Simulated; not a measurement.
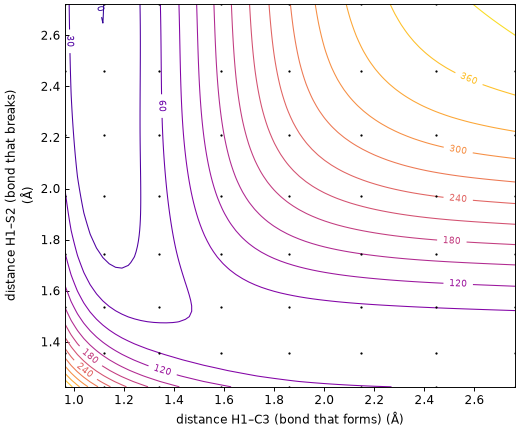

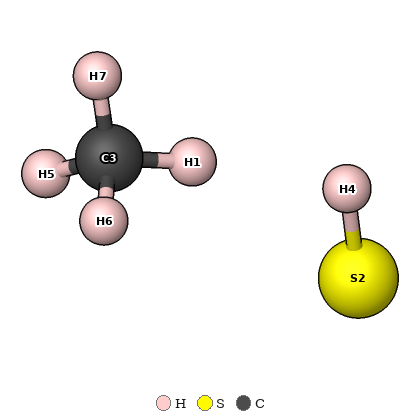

Energy landscape of the reacting system CH5S (fragments H₂S + CH₃ where the first distance is long, CH₄ + HS where the second is long), spin multiplicity 2. 
- Coordinates scanned: (1) distance H1–C3 (bond that forms); (2) distance H1–S2 (bond that breaks).
- Relaxed at each point: all other coordinates.
- The grid has 8 × 8 points.
- Points are written as (first, second).
- Energies are in kJ/mol, from the lowest grid point.
- In part of the range the unrestricted reference is strongly spin-contaminated.
- All numbers below come from an electronic-structure code, UKS r2SCAN-D4/def2-SVP.

The picture shows contour lines labelled in kJ/mol, dots at the grid points. Between grid points the surface is interpolated. The second picture is the structure at the lowest point.

> Describe this landscape.

The lowest grid point is at (1.121 Å, 2.724 Å). It lies in a valley that leaves the map towards separated partners. Some other grid points that lie below all their computed neighbours, which need not make them true minima: (2.448 Å, 1.356 Å) (61 kJ/mol higher). The highest grid point, (2.763 Å, 2.724 Å), lies 402 kJ/mol above the lowest. On the interpolated surface the lowest path from the side where the first distance is long, (2.763 Å, 1.356 Å), to the side where the second distance is long, (1.121 Å, 2.724 Å), has its top at about (1.68 Å, 1.43 Å), about 3.1 kJ/mol above the start and 65 kJ/mol above the end.

Each point was launched as `dft run input.yaml --threads 1 --pin off --max-ram 2560MiB --backend cpu --events-out ev --progress --plain --runs-dir out`. The whole map (64 points run) took 35 min on 1 thread of Arm Neoverse V2, on a shared host.
